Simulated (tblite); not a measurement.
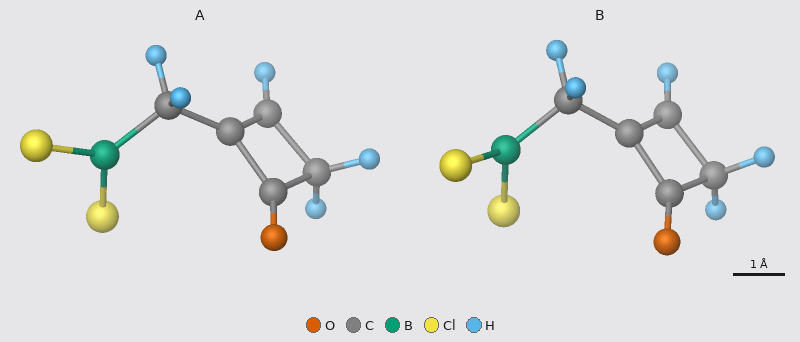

Two geometries of C5H5BCl2O, drawn at one scale. One is the start of a relaxation, the other its converged end. The picture is a ball-and-stick view, seen at a tilt.

The calculation used GFN2-xTB geometry optimisation, gas phase in tblite. 

> Which of the two is the end point?

Structure A is the relaxed one. A Cl atom moves most after the best rigid fit: 0.69 Å. By element the largest moves are Cl 0.69 Å, H 0.24 Å, O 0.17 Å, C 0.16 Å, B 0.12 Å. Among the contacts that change: B–Cl 1.851 → 1.715 Å, C–O 1.283 → 1.195 Å, C–C 1.467 → 1.544 Å, C–C 1.443 → 1.484 Å. Bond angles that change, for instance: C–C–H 108.0° → 116.3°, C–C–C 137.9° → 131.7°, C–C–C 130.2° → 136.4°. Groups turn about B–C by about 20°. After 92 geometry steps the energy has fallen by 0.903 eV.

Run time: the GFN2-xTB geometry optimisation behind this (14 atoms in its input) took 0.72 s (wall time) on one thread of Arm Neoverse V1, with a peak memory of 0.18 GiB. The host was shared with other jobs, which can slow a run.
